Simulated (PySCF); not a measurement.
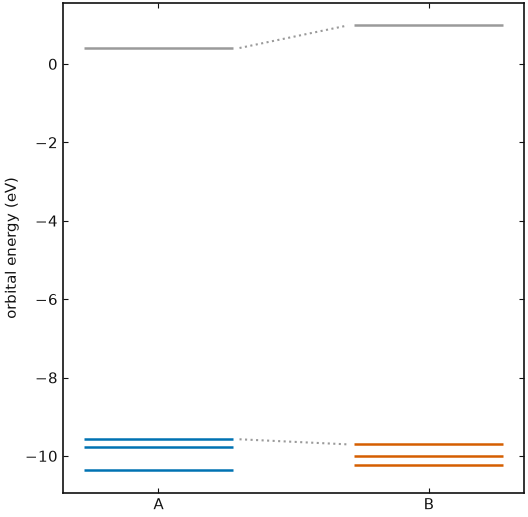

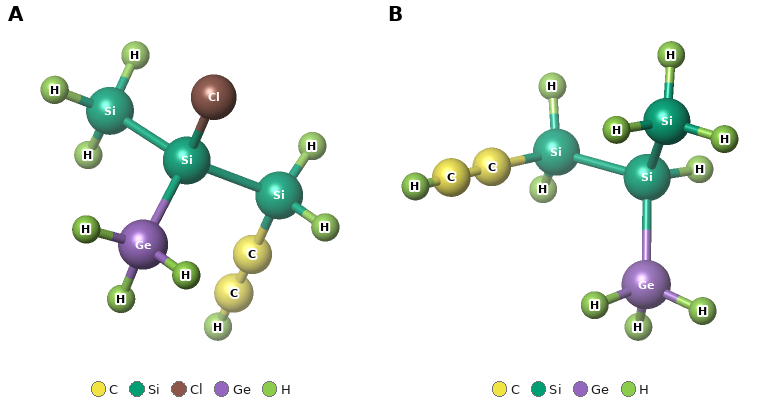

Related molecules: A is C₂H₉ClGeSi₃, SMILES C#C[SiH2][Si@]([SiH3])(Cl)[GeH3], singlet; B is C₂H₁₀GeSi₃, SMILES C#C[SiH2][Si@@H]([SiH3])[GeH3], singlet. Frontier orbital energies, ωB97X-D/def2-SVPD, PySCF, at a GFN2-xTB geometry (no frequency check); drawn are at most three filled levels and, in grey, the LUMO with any level within 0.03 eV of it; dotted lines join the HOMOs and the LUMOs.

Q: What does the change do to the frontier levels?

A: From A to B the HOMO falls by 0.13 eV and the LUMO rises by 0.57 eV, so the separation goes from 9.98 to 10.69 eV.

Caveats, for all or some of the runs: empty levels above zero depend strongly on the basis; one conformer of a flexible molecule; the tight-binding geometry is rougher than a DFT one and adds to the error.

Of two timed runs behind this (TDDFT wB97X-D/def2-SVPD; inputs of 16 atoms), the shorter took 81 s of wall time and the longer 1.9 min, on one thread of Arm Neoverse V1. The hosts were shared with other jobs.
